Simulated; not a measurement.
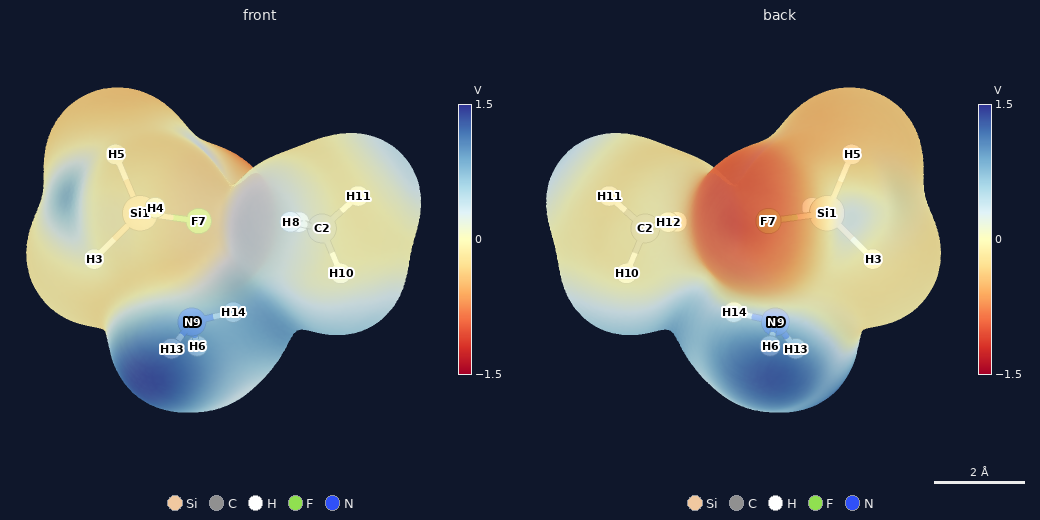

*FH3Si···CH4···NH3. The electrostatic potential painted on the density surface at 0.001 e/bohr³, seen from the front and from behind; red is negative and blue positive.*

The product side of a reaction path; geometry: PBE0-D4/def2-TZVP.

All numbers below come from an electronic-structure code, RKS PBE0-D4/def2-TZVPP.

```xyz
14

Si   -1.7831   -0.1431   -1.1769
C     0.8163    0.1312    2.2503
H    -1.4942   -0.1393   -2.6275
H    -1.2977   -1.3520   -0.4761
H    -3.2658   -0.1047   -1.0184
H     1.2390    0.8174   -1.7971
F    -1.3043    1.2131   -0.4570
H     0.6106   -0.9033    1.9742
N     0.9936   -0.0738   -1.3835
H     1.8640    0.3637    2.0544
H     0.6179    0.2641    3.3134
H     0.1736    0.7960    1.6739
H     1.4827   -0.7975   -1.8955
H     1.3474   -0.0721   -0.4343
```

Q: Where is the surface potential most negative and most positive?

A: The most negative region (about −1.0 V) lies over F7, the most positive (about +1.4 V) over H13.

Run time: the PBE0-D4/def2-TZVPP run behind this (14 atoms in its input) took 1.8 s of wall time on 8 threads of Intel Xeon Platinum 8375C. Launch command: `dft run in.yaml --threads 8 --pin off --events-out ev --progress --plain --max-ram 19148MiB`. The host was shared, so the time is rough. The program was a development build.
